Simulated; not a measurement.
# 2H-MoSSe monolayer in a perpendicular field

What dipole does a perpendicular field induce in the 2H-MoSSe monolayer, and does the gap follow? A positive field points along +c.

Method: plane-wave DFT, PBE-D3(BJ), built-in PAW, in the first sound run; inputs show where later runs differ.

### Step 1. Set-up

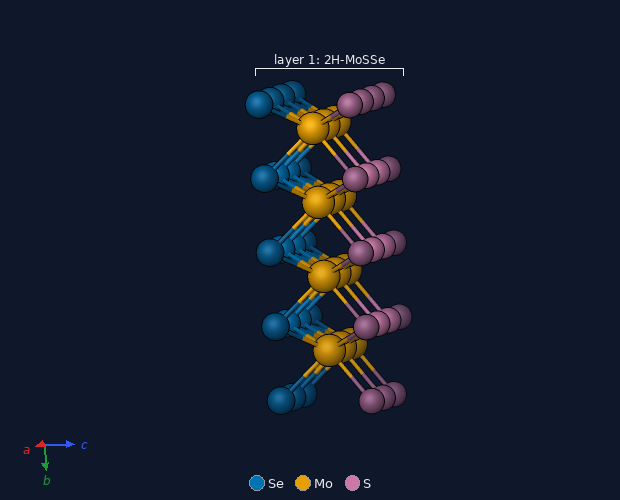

Start, viewed from the side, with the c axis across the page; selenium blue, molybdenum orange, sulfur pink. 2×3×1 cells are drawn. Some periodic images of atoms are drawn too.

The cell holds 3 atoms: 1 Se, 1 Mo and 1 S. Its edges and angles: a = 3.250 Å, b = 3.250 Å, c = 21.393 Å, α = 90.0°, β = 90.0°, γ = 120.0°. Vacuum lies along c.

### Step 2. Relaxation

The starting cell is a guess, so the in-plane lattice and the atoms are relaxed first, with the slab cut off from its images along the normal. The program lengthens the vector along the normal by itself, so c and the volume that it reports differ from the typed ones.

File input.yaml:

```yaml
crystal:
  lattice:
    - [3.25, 0.0, 0.0]
    - [-1.625, 2.8145825623, 0.0]
    - [0.0, 0.0, 21.3930713782]
  atoms:
    - { symbol: Se, position: [0.3333333333, 0.6666666667, 0.4206969556] }
    - { symbol: Mo, position: [0.0, 0.0, 0.5052301876] }
    - { symbol: S, position: [0.3333333333, 0.6666666667, 0.5793030444] }
  periodic: [true, true, false]
kpoints:
  mp_grid: { grid: [12, 12, 1] }
hamiltonian:
  xc: pbe
  dispersion: d3bj
scf:
  occupations: { method: fermi_dirac, width: 0.05 }
  convergence: { dr2_threshold: 1.0e-09 }
relax:
  f_tol: 0.004
  max_steps: 90
  cell: {}
output:
  write_potential: true
  write_density: true
  volumetric_format: npy
```

On the command line:

```
$ dft run input.yaml --threads 2 --pin off --max-ram 3072MiB --backend cpu --events-out ev --progress --plain --runs-dir out
```

Numbers of over 12 decimals in the logs are rounded to 6 here.

Output:

```text
Warning: crystal.periodic: the lattice vector that does not repeat stood 0.000° off the slab's normal, 21.393 Å along it as the deck builds it. The run solves the slab on a vector along the normal, 30.586 Å long, with every atom where it was (on the deck's vector they left 18.00 Å outside them, and the widest stretch free of ions among them is 1.81 Å). A fractional position that the run reports is one of the run's ce [...]
Warning: relax.cell: scf.convergence.dr2_threshold = 1e-9 eV is looser than the 1.67247982601e-10 eV advised for a relaxation that steers and ends on the stress (1e-10 eV for each atom of the cell: 3, times the square of relax.cell.stress_2d_tol = 0.05 N/m over 13.4 Å (the atoms' height at the walk's start and 5 Å past either face), 3.733e-2 GPa, over a crystal's default 0.05). What an SCF threshold leaves in a stress goes as its square root, and in the free energy as the threshold itself, and one threshold admits the most on a small cell: [figures from the program's tests cut] Set scf.convergence.dr2_threshold to 1.67247982601e-10 eV or tighter. [rest of the remark cut]
crystal.periodic: the lattice vector that does not repeat stood 0.000° off the slab's normal, 21.393 Å along it as the deck builds it. The run solves the slab on a vector along the normal, 30.586 Å long, with every atom where it was (on the deck's vector they left 18.00 Å outside them, and the widest stretch free of ions among them is 1.81 Å). A fractional position that the run reports is one of the run's cell, which [...]
Engine: dft, x86_64-unknown-linux-gnu
Pseudopotentials: kind: paw
Pseudopotential: Se, paw, valence charge 16, recommended cutoff 420 eV (normal), Se.paw
Pseudopotential: Mo, paw, valence charge 14, recommended cutoff 420 eV (normal), Mo.paw
Pseudopotential: S, paw, valence charge 6, recommended cutoff 420 eV (normal), S.paw
Functional definition: PBE
  parameter kappa = 0.804
  parameter beta = 0.066725
  exchange = pbe_x(kappa = kappa, mu = beta*pi^2/3)
  correlation = pbe_c(beta = beta)
Crystal: 3 atoms, lattice volume = 279.783 Å³
Basis set: ecut = 420 eV, 5575 PW (Γ), exchange–correlation on 48×48×432 points (8 copies of the dense FFT grid, shifted against one another)
Bands: 22, of which v1, the nominal top of the filled ones, is band 18 counted from 1 (17 counted from 0)
Symmetry: 6 space group operations
Space group: P3m1 (ITA 156), of the structure as read, at distance tolerance 6.5e-5 Å
k-points: 19 of 144 (time reversal used)
Non-local potential: Se, projectors of the file, l = 0: 2, l = 1: 2, l = 2: 3, l = 3: 1
Non-local potential: Mo, projectors of the file, l = 0: 3, l = 1: 2, l = 2: 2, l = 3: 1
Non-local potential: S, projectors of the file, l = 0: 2, l = 1: 2, l = 2: 2
PAW form: soft (Blöchl's): semilocal exchange-correlation on the pseudo side does not see the compensation charge
PAW one-centre angular grid: Se, 590 points (default); XC on 64 Gauss nodes
PAW one-centre angular grid: Mo, 590 points (default); XC on 64 Gauss nodes
PAW one-centre angular grid: S, 110 points (default); XC on 64 Gauss nodes
Initial density: superposition of atomic densities (neutral atoms: chi_scale 0, normalization atom), corrected by the library's trained network
Initial wavefunctions: pseudopotential atomic-orbital guess
Functional: x = pbe(κ = 0.804, μ = 0.219515), c = pbe(β = 0.066725)
SCF iter   1: F=—  HF=-11330.359757 eV  |F-HF|=—  |Δ(HF+E_count)|=         —  Δρ=3.38e-3  dr2=2.33e-1  ethr=1.77e-3  ⟨swp⟩=13.4  Hψ=3267  notcnv=0
preconditioner: auto → Resta (q_TF=auto, 1.939 Å⁻¹)  ε∞=2.6  [insulator: Δε(μ)=1.397 eV  Ē_g=7.530 eV  σ=0.050 eV  W_gap=1.00  n_scr=18 (ndim 8)  ℏωp=9.4 eV  f_vac=0.765  D(μ)=0.00/eV (n_scr^D=0)  ε∞_Penn≈2.6  vacuum switching on, ρ_ref=4.1e-3 e/Å³]
SCF iter   2: F=—  HF=-11330.409020 eV  |F-HF|=—  |Δ(HF+E_count)|=   4.93e-2  Δρ=5.42e-3  dr2=8.04e-1  ethr=6.47e-4  ⟨swp⟩=4.3  Hψ=926  notcnv=0  recentre
SCF iter   3: F=—  HF=-11330.347535 eV  |F-HF|=—  |Δ(HF+E_count)|=   6.15e-2  Δρ=1.49e-3  dr2=4.80e-3  ethr=6.47e-4  ⟨swp⟩=3.1  Hψ=665  notcnv=0
SCF iter   4: F=—  HF=-11330.351648 eV  |F-HF|=—  |Δ(HF+E_count)|=   4.11e-3  Δρ=6.98e-4  dr2=4.18e-3  ethr=1.33e-5  ⟨swp⟩=3.9  Hψ=1145  notcnv=0
SCF iter   5: F=—  HF=-11330.351183 eV  |F-HF|=—  |Δ(HF+E_count)|=   4.65e-4  Δρ=2.20e-4  dr2=4.01e-4  ethr=1.16e-5  ⟨swp⟩=2.5  Hψ=479  notcnv=0
SCF iter   6: F=—  HF=-11330.351127 eV  |F-HF|=—  |Δ(HF+E_count)|=   5.62e-5  Δρ=1.28e-4  dr2=4.92e-5  ethr=1.11e-6  ⟨swp⟩=2.7  Hψ=715  notcnv=0
SCF iter   7: F=—  HF=-11330.351072 eV  |F-HF|=—  |Δ(HF+E_count)|=   5.50e-5  Δρ=2.52e-5  dr2=3.14e-6  ethr=1.37e-7  ⟨swp⟩=3.1  Hψ=867  notcnv=0
SCF iter   8: F=—  HF=-11330.351071 eV  |F-HF|=—  |Δ(HF+E_count)|=   3.86e-7  Δρ=9.39e-6  dr2=4.10e-7  ethr=8.72e-9  ⟨swp⟩=3.4  Hψ=935  notcnv=0
SCF iter   9: F=—  HF=-11330.351071 eV  |F-HF|=—  |Δ(HF+E_count)|=   1.60e-8  Δρ=1.88e-6  dr2=1.24e-8  ethr=1.14e-9  ⟨swp⟩=3.1  Hψ=845  notcnv=0
SCF iter  10: F=-11330.351071 eV  HF=-11330.351071 eV  |F-HF|=6.55e-10  |Δ(HF+E_count)|=   7.33e-9  Δρ=4.15e-7  dr2=6.62e-10  ethr=2.78e-12  ⟨swp⟩=11.4  Hψ=3951  notcnv=0
SCF 1 converged in 10 iterations: F = -11330.351071 eV  dr2 = 6.62e-10
  greatest PAW one-centre occupation: 1.000 electrons in one spin orbital (limit 2), on the Se atom at site 0 (counted from 0), in its partial waves of l = 2
relax step   1: F+E_penalty+E_count = -11330.35107143 eV  Δ(F+E_penalty+E_count) = +0.000e0 eV  max|allowed force component| = 1.534e0 eV/Å  Δτ_max = 0.0000 Å  P = -4.010 N/m  Ω = 279.783 Å³  fix = [c, alpha, beta]  reactions: c +0.000 N/m  (10 SCF iters, accepted)
Crystal: 3 atoms, lattice volume = 277.825 Å³
Basis set: ecut = 420 eV, 5527 PW (Γ), exchange–correlation on 48×48×432 points (8 copies of the dense FFT grid, shifted against one another)
Initial density: handed on by an earlier stage of this run
Initial wavefunctions: those handed on with the density
iter 1 solved again at ethr=4.60e-4 eV; its pass at ethr=3.10e-3 eV (dr2=1.66e-1 eV) is discarded
SCF iter   1: F=—  HF=-11330.327998 eV  |F-HF|=—  |Δ(HF+E_count)|=         —  Δρ=6.45e-3  dr2=1.68e-1  ethr=4.60e-4  ⟨swp⟩=2.4  Hψ=3350  notcnv=0
preconditioner: auto → Resta (q_TF=auto, 1.941 Å⁻¹)  ε∞=2.4  [insulator: Δε(μ)=1.119 eV  Ē_g=8.123 eV  σ=0.050 eV  W_gap=1.00  n_scr=18 (ndim 8)  ℏωp=9.5 eV  f_vac=0.778  D(μ)=0.00/eV (n_scr^D=0)  ε∞_Penn≈2.4  vacuum switching on, ρ_ref=4.8e-3 e/Å³]
SCF iter   2: F=—  HF=-11330.319456 eV  |F-HF|=—  |Δ(HF+E_count)|=   8.54e-3  Δρ=4.49e-3  dr2=1.35e-1  ethr=4.60e-4  ⟨swp⟩=3.4  Hψ=809  notcnv=0
[...]
SCF iter   2: F=—  HF=-11330.489012 eV  |F-HF|=—  |Δ(HF+E_count)|=   3.23e-3  Δρ=2.81e-3  dr2=6.82e-2  ethr=1.85e-4  ⟨swp⟩=3.3  Hψ=780  notcnv=0
SCF iter   3: F=—  HF=-11330.481294 eV  |F-HF|=—  |Δ(HF+E_count)|=   7.72e-3  Δρ=1.46e-3  dr2=6.20e-3  ethr=1.85e-4  ⟨swp⟩=2.3  Hψ=583  notcnv=0
SCF iter   4: F=—  HF=-11330.481699 eV  |F-HF|=—  |Δ(HF+E_count)|=   4.05e-4  Δρ=7.48e-4  dr2=6.10e-3  ethr=1.72e-5  ⟨swp⟩=2.8  Hψ=868  notcnv=0
SCF iter   5: F=—  HF=-11330.481167 eV  |F-HF|=—  |Δ(HF+E_count)|=   5.33e-4  Δρ=2.87e-4  dr2=3.35e-4  ethr=1.69e-5  ⟨swp⟩=2.1  Hψ=485  notcnv=0
SCF iter   6: F=—  HF=-11330.481172 eV  |F-HF|=—  |Δ(HF+E_count)|=   4.99e-6  Δρ=1.28e-4  dr2=1.38e-4  ethr=9.29e-7  ⟨swp⟩=3.5  Hψ=932  notcnv=0
SCF iter   7: F=—  HF=-11330.481150 eV  |F-HF|=—  |Δ(HF+E_count)|=   2.13e-5  Δρ=2.43e-5  dr2=2.46e-6  ethr=3.82e-7  ⟨swp⟩=2.8  Hψ=695  notcnv=0
SCF iter   8: F=—  HF=-11330.481165 eV  |F-HF|=—  |Δ(HF+E_count)|=   1.50e-5  Δρ=9.78e-6  dr2=3.51e-7  ethr=6.83e-9  ⟨swp⟩=3.4  Hψ=861  notcnv=0
SCF iter   9: F=—  HF=-11330.481165 eV  |F-HF|=—  |Δ(HF+E_count)|=   1.08e-7  Δρ=4.26e-6  dr2=1.22e-7  ethr=9.74e-10  ⟨swp⟩=3.3  Hψ=759  notcnv=0
SCF iter  10: F=—  HF=-11330.481165 eV  |F-HF|=—  |Δ(HF+E_count)|=   1.67e-8  Δρ=6.26e-7  dr2=2.27e-9  ethr=3.38e-10  ⟨swp⟩=2.8  Hψ=837  notcnv=0
SCF iter  11: F=—  HF=-11330.481166 eV  |F-HF|=—  |Δ(HF+E_count)|=   2.23e-9  Δρ=3.56e-7  dr2=1.49e-9  ethr=2.78e-12  ⟨swp⟩=13.2  Hψ=3537  notcnv=0
SCF iter  12: F=-11330.481166 eV  HF=-11330.481166 eV  |F-HF|=2.86e-10  |Δ(HF+E_count)|=  2.49e-10  Δρ=9.41e-8  dr2=3.38e-11  ethr=2.78e-12  ⟨swp⟩=10.2  Hψ=2664  notcnv=0
SCF 3 converged in 12 iterations: F = -11330.481166 eV  dr2 = 3.38e-11
relax step   3: F+E_penalty+E_count = -11330.48116550 eV  Δ(F+E_penalty+E_count) = -1.301e-1 eV  max|allowed force component| = 2.609e-1 eV/Å  Δτ_max = 0.0688 Å  P = -0.505 N/m  Ω = 274.279 Å³  energy of the carried Pulay correction = +1.290e-4 eV  fix = [c, alpha, beta]  reactions: c -0.000 N/m  (12 SCF iters, accepted)
[...]
relax step   4: F+E_penalty+E_count = -11330.48437023 eV  Δ(F+E_penalty+E_count) = -3.205e-3 eV  max|allowed force component| = 4.530e-2 eV/Å  Δτ_max = 0.0168 Å  P = +0.055 N/m  Ω = 274.239 Å³  energy of the carried Pulay correction = +1.300e-4 eV  fix = [c, alpha, beta]  reactions: c +0.000 N/m  (9 SCF iters, accepted)
[...]
relax step   5: F+E_penalty+E_count = -11330.48446159 eV  Δ(F+E_penalty+E_count) = -9.136e-5 eV  max|allowed force component| = 1.501e-3 eV/Å  Δτ_max = 0.0026 Å  P = -0.001 N/m  Ω = 274.154 Å³  energy of the carried Pulay correction = +1.320e-4 eV  fix = [c, alpha, beta]  reactions: c -0.000 N/m  (7 SCF iters, accepted)
Initial wavefunctions: pseudopotential atomic-orbital guess (no wavefunctions were taken with the density)
iter 1 solved again at ethr=6.61e-8 eV; its pass at ethr=3.10e-3 eV (dr2=2.38e-5 eV) is discarded
SCF iter   1: F=—  HF=-11330.484285 eV  |F-HF|=—  |Δ(HF+E_count)|=         —  Δρ=1.23e-5  dr2=6.02e-8  ethr=6.61e-8  ⟨swp⟩=6.9  Hψ=5568  notcnv=0
preconditioner: auto → Resta (q_TF=auto, 1.945 Å⁻¹)  ε∞=2.4  [insulator: Δε(μ)=1.672 eV  Ē_g=7.919 eV  σ=0.050 eV  W_gap=1.00  n_scr=18 (ndim 8)  ℏωp=9.5 eV  f_vac=0.770  D(μ)=0.00/eV (n_scr^D=0)  ε∞_Penn≈2.4  vacuum switching on, ρ_ref=4.5e-3 e/Å³]
SCF iter   2: F=—  HF=-11330.484321 eV  |F-HF|=—  |Δ(HF+E_count)|=   3.55e-5  Δρ=6.16e-6  dr2=1.52e-8  ethr=1.67e-10  ⟨swp⟩=4.2  Hψ=1094  notcnv=0
SCF iter   3: F=—  HF=-11330.484321 eV  |F-HF|=—  |Δ(HF+E_count)|=   1.50e-8  Δρ=1.47e-6  dr2=6.63e-9  ethr=4.23e-11  ⟨swp⟩=2.8  Hψ=830  notcnv=0
SCF iter   4: F=—  HF=-11330.484321 eV  |F-HF|=—  |Δ(HF+E_count)|=  7.75e-10  Δρ=8.63e-7  dr2=4.84e-9  ethr=1.84e-11  ⟨swp⟩=3.1  Hψ=719  notcnv=0
SCF iter   5: F=-11330.484321 eV  HF=-11330.484321 eV  |F-HF|=1.53e-10  |Δ(HF+E_count)|=  2.40e-10  Δρ=3.25e-7  dr2=5.84e-10  ethr=2.78e-12  ⟨swp⟩=14.5  Hψ=3742  notcnv=0
SCF 6 converged in 5 iterations: F = -11330.484321 eV  dr2 = 5.84e-10
relax step   6: F+E_penalty+E_count = -11330.48432095 eV  Δ(F+E_penalty+E_count) = +1.406e-4 eV  max|allowed force component| = 1.462e-3 eV/Å  Δτ_max = 0.0000 Å  P = +0.001 N/m  Ω = 274.154 Å³  fix = [c, alpha, beta]  reactions: c +0.000 N/m  stress off target by 7.26e-4 N/m on what of the cell is left free  SCF on the basis re-selected at this cell (its energy is not comparable with the rows above)  (5 SCF iters)
basis re-selected at this cell: Δ(F+E_penalty+E_count) = +1.406e-4 eV, ΔP = +0.001 N/m vs the last step (what re-selecting the basis moved, of the pressure what is left beyond the Pulay correction that the steps carried, after the strain that the cell walked since its last selection, with what the two solves' SCF thresholds leave and, on support functions, any second-order correction that the steps lacked; it is no m [...]
WARN: The output density's exchange-correlation potential varies sharply where the density is thin. Do not read a vacuum level from v_tot or v_xc, or from such a field of the output density. On a cell that repeats whose density bears no net charge and no dipole along the vacuum's axis use v_es (v_loc + v_h of the components); under efield.dipole_correction with no amplitude use v_es + v_field, which holds any externa [...]
SCF converged after 5 iterations
Free energy (F): -11330.484321 eV
Harris-Foulkes:  -11330.484321 eV  (|F-HF|=1.53e-10)
Internal energy: -11330.484321 eV  (E = F + TS)
E sigma→0 (E₀):  -11330.484321 eV
Fermi energy:    -4.794136 eV
--- Per-component energies (eV) ---
  E_band       = -1096.495944
  E_kinetic    = 667.846526
  E_local      = -83983.420950  (includes V_loc(G=0)·N_el)
  E_nonlocal   = -424.494003
  E_hartree    = 41494.591252
  E_xc         = -385.671298
  E_vxc        = -415.800428  (∫ρ·V_xc dr)
  E_paw        = -5712.777507  (= ΣΔE_a)
  E_vpaw       = 70.194057  (= ΣTr[D̂ρ^β])
  E_aug_tail   = -0.000558  (compensation charges beyond the density's cutoff)
  E_ewald      = 37014.442430
  E_disp       = -1.000211  (pairwise vdW)
  E_smearing   = -0.000000  (= −TS)
  E_closure    = -0.000000  (closes the sum)
  Σ components = -11330.484321   (vs F -11330.484321, Δ=0.00e0)
--- Forces (eV/Å), atoms counted from 1 ---
  atom   1  Se     0.00000000    -0.00000000     0.00030231
  atom   2  Mo    -0.00000000     0.00000000     0.00115861
  atom   3  S      0.00000000    -0.00000000    -0.00146268
  max |Σ_I F_I| component: 1.76e-6 eV/Å
--- 2D stress c σ (N/m, compression-positive) ---
        0.000726      -0.000000      -0.000000
       -0.000000       0.000726      -0.000000
       -0.000000      -0.000000       0.000000
  P = ½ c Tr σ = 0.0007 N/m
--- Band table (eV; the first three rows and the last of 19) ---
  k-point 0: bands = [... 14 lower, -7.6120, -6.7574, -6.7574, -5.7049, -2.7310, -2.7310, -2.3963, -2.3963]
  k-point 1: bands = [... 14 lower, -7.7963, -6.8952, -6.6982, -5.7303, -2.9158, -2.8034, -2.6506, -2.4535]
  k-point 2: bands = [... 14 lower, -7.8200, -7.1259, -6.7660, -5.9132, -3.4737, -2.9971, -2.9031, -2.1591]
  k-point 18: bands = [... 14 lower, -9.0790, -8.5581, -7.7733, -5.6176, -3.9459, -2.8069, -2.2310, -0.8730]
  the weakly bound empty levels are not read free of the cell's end (no_gap_told)
--- Relaxed structure (5 steps of the walk, 4 accepted, 1 SCFs on fresh bases) ---
  F+E_penalty+E_count = -11330.48432095 eV   max|allowed force component| = 1.462e-3 eV/Å   (the final SCF, on the basis selected at the relaxed cell)
  cell:  # Å, volume = 274.1537 Å³
    - [3.217136, -2.432451538056799e-18, 0]
    - [-1.608568, 2.786121, 0]
    - [0, 0, 30.586143]
  atoms:
    - { symbol: Se, position: [0.333333, 0.666667, 0.296965] }
    - { symbol: Mo, position: [2.4671622769088904e-17, 4.934324553817781e-17, 0.352852] }
    - { symbol: S, position: [0.333333, 0.666667, 0.402996] }
```

Elapsed: 27 s, on 2 threads of Intel Xeon 6975P-C (Granite Rapids), shared host; peak memory 0.59 GiB; 51 s of CPU time.

Step by step:

```
step  energy less that of the first step (eV)  largest force component (eV/Å)  volume (Å³)
   1                                   0.0000                          1.5340       279.78
   2                                   0.0504                          2.5484       277.82
   3                                  -0.1301                          0.2609       274.28
   4                                  -0.1333                          0.0453       274.24
   5                                  -0.1334                          0.0015       274.15
  6*                                  -0.1333                          0.0015       274.15
```

Relaxation steps marked * repeat the geometry before them on a plane-wave basis chosen anew for their cell, so energy and pressure can jump there. Relaxation step 2 was tried and not accepted.

The run keeps the 6 symmetry operations that it works with, so distortions that break them were not tested.

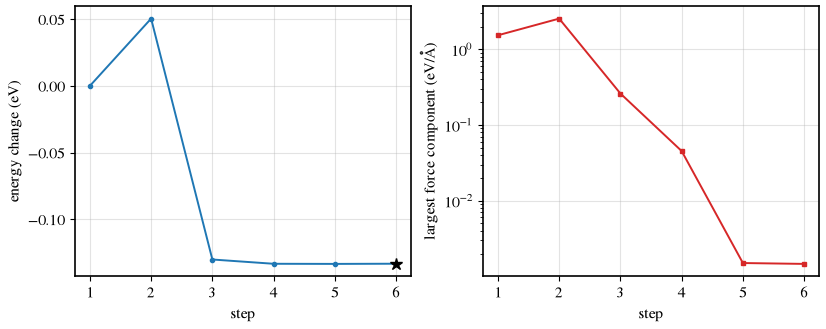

Energy and largest force along the relaxation. Stars mark steps on a basis chosen anew.

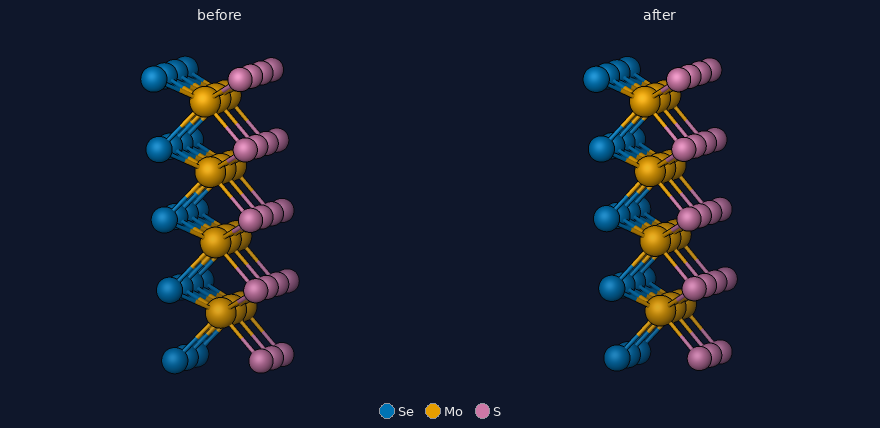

Before and after, at one scale.

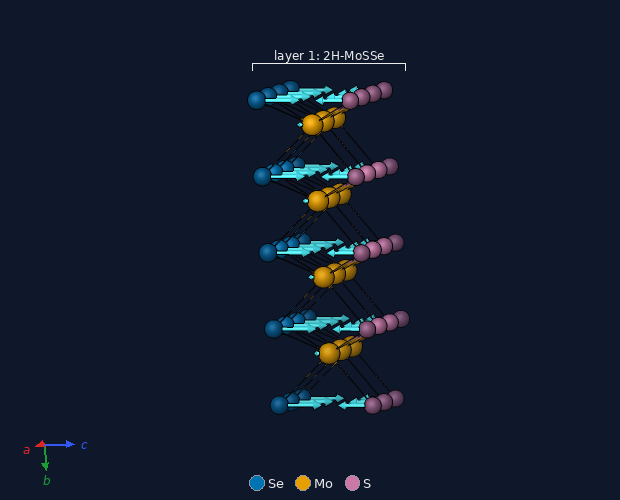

Displacements in the relaxation, exaggerated, measured against the changing cell; the longest in the cell stands for 0.08 Å. 2×3×1 cells are drawn. Some periodic images of atoms are drawn too.

```
cell as run  before  after  change
      a (Å)   3.250  3.217  -1.0 %
      b (Å)   3.250  3.217  -1.0 %
```

The atoms that moved most (Å, along periodic axes as changes of fractional coordinates times the final cell, across vacuum about the mean position):

```
atom     dx     dy      dz  length
 Se1  0.000  0.000   0.083   0.083
  S3  0.000  0.000  -0.067   0.067
 Mo2  0.000  0.000  -0.016   0.016
```

The relaxed structure:

```
Se Mo S
1.0
     3.21714    0.00000    0.00000
    -1.60857    2.78612    0.00000
     0.00000    0.00000   30.58614
Se Mo S
1 1 1
Direct
  0.33333 0.66667 0.29697
  0.00000 0.00000 0.35285
  0.33333 0.66667 0.40300
```

The lattice constant a goes from 3.250 to 3.217 Å.

[end of part 1 of 3]

[Logs are printed without paths, hosts, clocks, repeated set-up lines and the standing remarks that a program may print on its own settings, such as how far it seeks lower states.]

[Hosts, paths, dates, database ids (printed as entryN), source tags and the programs' standing remarks are cut or masked in the printed files.]

[Maps of the electrostatic potential energy from the program leave out the sawtooth potential of an applied field or a dipole correction, so their vacuum need not be flat; planar profiles and work functions include it.]
